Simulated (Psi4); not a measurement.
# CH4F2Si (SMILES C[SiH](F)F): TPSSh/cc-pVDZ

What is the vertical singlet–triplet gap of CH4F2Si at TPSSh/cc-pVDZ? 

The results are computed with Psi4 1.11.

1 further run of the same task is left out (it didn't finish).

## Step 1: The molecule

CH4F2Si: 8 atoms, total charge 0, spin state singlet. As SMILES, `C[SiH](F)F`. Geometry: relaxed at PBE0-D4/def2-TZVP.

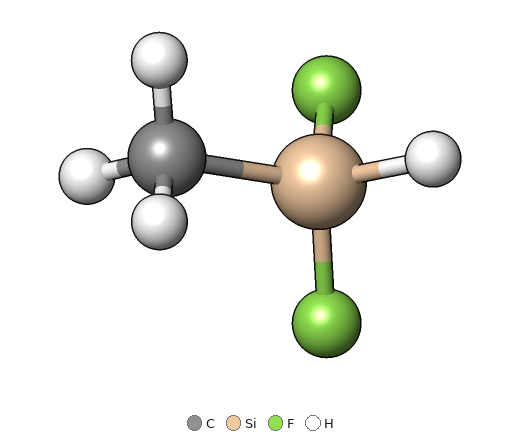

The structure, seen from a chosen angle (carbon grey, silicon light orange, fluorine green, hydrogen white).

## Step 2: Energy and gradient at TPSSh/cc-pVDZ

calc.dat

```
memory 2.2 GB

molecule molecule1 {
  0 1
  C
  Si 1 1.839778
  F 2 1.590624 1 109.83062
  F 2 1.59065 3 106.78544 1 119.04075
  H 1 1.092467 2 110.74067 3 58.64165
  H 1 1.092684 5 108.34116 2 121.40468
  H 1 1.092678 5 108.33495 6 117.19376
  H 2 1.477063 3 107.60779 4 115.29635
  units angstrom
  symmetry c1
}

set {
  puream true
  e_convergence 1e-09
  d_convergence 1e-08
  scf_type pk
  dft_radial_points 99
  dft_spherical_points 590
}

energy_value, wavefunction = gradient('tpssh/cc-pVDZ', return_wfn=True)
oeprop(wavefunction, 'DIPOLE', 'MAYER_INDICES', 'QUADRUPOLE')
```

The run is started by

```sh
psi4 -n 1 calc.dat calc.out
```

calc.out:

```text
[...]
  Running in c1 symmetry.
[...]
  Nuclear repulsion =  183.047936551989665
[...]
  Multiplicity = 1
[...]
  Nalpha       = 21
  Nbeta        = 21
[...]
    Number of basis functions: 80
[...]
   @RKS iter   1:  -529.57175291010878   -2.90237e-01   9.56613e-03 DIIS/ADIIS
[...]
   @RKS iter  11:  -529.83241093235165    2.27374e-13   8.81091e-09 DIIS
[...]
    Orbital Energies [Eh]
    ---------------------
    Doubly Occupied:
       1A    -66.076128     2A    -24.607651     3A    -24.607644
       4A    -10.126882     5A     -5.288971     6A     -3.639953
       7A     -3.637206     8A     -3.633538     9A     -1.175945
      10A     -1.157159    11A     -0.703621    12A     -0.535862
      13A     -0.461744    14A     -0.450153    15A     -0.432916
      16A     -0.410960    17A     -0.400571    18A     -0.391947
      19A     -0.379612    20A     -0.373130    21A     -0.312752
[...]
  @RKS Final Energy:  -529.83241093235165
   => Energetics <=
    Nuclear Repulsion Energy =            183.0479365519896646
    One-Electron Energy =               -1097.9593352378983582
    Two-Electron Energy =                 429.3037710803917548
    DFT Exchange-Correlation Energy =     -44.2247833268346824
    Empirical Dispersion Energy =           0.0000000000000000
    VV10 Nonlocal Energy =                  0.0000000000000000
    Total Energy =                       -529.8324109323516495
[...]
  -Total Gradient:
     Atom            X                  Y                   Z
    ------   -----------------  -----------------  -----------------
       1        0.000014593940     0.000008089329     0.001270546650
       2       -0.030416421933    -0.018599197506     0.019627886547
       3       -0.000192117061     0.037454116428    -0.013476197988
       4        0.033217055789    -0.017259114930    -0.013469816964
       5        0.005211100260     0.003183248329     0.002433301291
       6       -0.005408968158     0.002869374992     0.002480995109
       7        0.000069366396    -0.006129751625     0.002479464607
       8       -0.002466232028    -0.001509419274    -0.001308196271
[...]
 Multipole Moments:
 ------------------------------------------------------------------------------------
     Multipole            Electronic (a.u.)      Nuclear  (a.u.)        Total (a.u.)
 ------------------------------------------------------------------------------------
 L = 1.  Multiply by 2.5417464519 to convert [e a0] to [Debye]
 Dipole X            :         -2.5084656            2.8864171            0.3779515
 Dipole Y            :         -1.5324991            1.7634119            0.2309128
 Dipole Z            :          5.8253082           -6.5161337           -0.6908255
 Magnitude           :                                                    0.8206144
 L = 2.  Multiply by 1.3450342976 to convert [e a0^2] to [Debye ang]
 Quadrupole XX       :        -79.8424112           57.4647544          -22.3776568
 Quadrupole XY       :         33.2378453          -32.3414437            0.8964016
[...]
```

Run time: 81 s. Hardware: 1 thread of Intel Xeon Platinum 8259CL at 2.50GHz (Skylake/Cascade Lake), shared host; peak memory 1.5 GiB.

## Step 3: The triplet, same level

job.py

```python
import psi4

psi4.set_memory(2200000000)
psi4.set_num_threads(1)
psi4.set_output_file('output.dat', False)

molecule = psi4.geometry("""
0 3
C
Si 1 1.839778
F 2 1.590624 1 109.83062
F 2 1.59065 3 106.78544 1 119.04075
H 1 1.092467 2 110.74067 3 58.64165
H 1 1.092684 5 108.34116 2 121.40468
H 1 1.092678 5 108.33495 6 117.19376
H 2 1.477063 3 107.60779 4 115.29635
symmetry c1
""")

options = {'reference': 'uks', 'puream': True, 'e_convergence': 1e-09, 'd_convergence': 1e-08, 'scf_type': 'pk', 'dft_radial_points': 99, 'dft_spherical_points': 590, 'maxiter': 100}
psi4.set_options(options)

result, w = psi4.gradient("tpssh/cc-pVDZ", molecule=molecule, return_wfn=True)
psi4.oeprop(w, "MULLIKEN_CHARGES", "DIPOLE", "LOWDIN_CHARGES")
print('gradient / Eh bohr^-1')
print(result.np.round(6))
print(f'energy = {w.energy():.10f} Eh')
```

The run is started by

```sh
python job.py
```

output.dat, cut to the lines that bear on the results:

```text
[...]
  Running in c1 symmetry.
[...]
  Nuclear repulsion =  183.047936551989665
[...]
  Multiplicity = 3
[...]
  Nalpha       = 22
  Nbeta        = 20
[...]
    Number of basis functions: 80
[...]
   @UKS iter   1:  -529.24450742145314    3.70081e-02   9.20167e-03 ADIIS/DIIS
[...]
   @UKS iter  15:  -529.51878590743001   -2.03499e-11   9.64265e-09 DIIS
[...]
   @S^2 Observed:                2.003812193E+00
[...]
  @UKS Final Energy:  -529.51878590743001
   => Energetics <=
    Nuclear Repulsion Energy =            183.0479365519896646
    One-Electron Energy =               -1097.3010217715388990
    Two-Electron Energy =                 428.8786146655764355
    DFT Exchange-Correlation Energy =     -44.1443153534571735
    Empirical Dispersion Energy =           0.0000000000000000
    VV10 Nonlocal Energy =                  0.0000000000000000
    Total Energy =                       -529.5187859074300150
[...]
  -Total Gradient:
     Atom            X                  Y                   Z
    ------   -----------------  -----------------  -----------------
       1       -0.017090761247    -0.010421254659     0.060091625590
       2       -0.059795395262    -0.036545970690     0.013950666936
       3        0.027126862372     0.056745614630    -0.033036140057
       4        0.062896069636    -0.001758494035    -0.033048431978
       5        0.010238540420     0.006232147487    -0.011971187355
       6       -0.006820766080     0.005769206482     0.001885362488
       7        0.001974144082    -0.008690277835     0.001837905967
       8       -0.018494822572    -0.011310273380     0.000328054809
[...]
 Multipole Moments:
 ------------------------------------------------------------------------------------
     Multipole            Electronic (a.u.)      Nuclear  (a.u.)        Total (a.u.)
[...]
  Mulliken Charges: (a.u.)
   Center  Symbol    Alpha    Beta     Spin     Total
       1     C     3.21397  2.89627  0.31770 -0.11024
       2    SI     7.46087  6.40220  1.05866  0.13693
       3     F     4.66668  4.54760  0.11909 -0.21428
       4     F     4.66668  4.54752  0.11915 -0.21420
       5     H     0.45438  0.44025  0.01413  0.10537
       6     H     0.46247  0.43768  0.02480  0.09985
       7     H     0.46239  0.43777  0.02461  0.09984
       8     H     0.61256  0.29071  0.32185  0.09673
   Total alpha = 22.00000, Total beta = 20.00000, Total charge = -0.00000
[...]
```

Standard output:

```text
gradient / Eh bohr^-1
[[-0.017091 -0.010421  0.060092]
 [-0.059795 -0.036546  0.013951]
 [ 0.027127  0.056746 -0.033036]
 [ 0.062896 -0.001758 -0.033048]
 [ 0.010239  0.006232 -0.011971]
 [-0.006821  0.005769  0.001885]
 [ 0.001974 -0.00869   0.001838]
 [-0.018495 -0.01131   0.000328]]
energy = -529.5187859074 Eh
```

It took 2.2 min on 1 thread of Intel Xeon Platinum 8259CL at 2.50GHz (Skylake/Cascade Lake), shared host; peak memory 1.5 GiB.

## Step 4: Summary of results

At TPSSh/cc-pVDZ:

| quantity | value |
| --- | --- |
| singlet: total energy | -529.83241 Eh |
| singlet: dipole moment | 2.09 D |
| singlet: HOMO energy | -8.51 eV |
| singlet: LUMO energy | 1.21 eV |
| singlet: HOMO–LUMO gap | 9.72 eV |
| singlet: largest force on an atom | 2.093 eV/Å |
| triplet: total energy | -529.51879 Eh |
| triplet: dipole moment | 2.78 D |
| triplet: HOMO energy (highest over α and β) | -0.25 eV |
| triplet: ⟨S²⟩ | 2.004 |
| triplet: largest force on an atom | 3.674 eV/Å |
| vertical energy of the triplet above the singlet | 8.534 eV |

**Reading.** At this shape the triplet lies 8.53 eV (823 kJ/mol) above the singlet. The largest force (singlet) is 2.09 eV/Å: the shape isn't a stationary point for this species at this level.
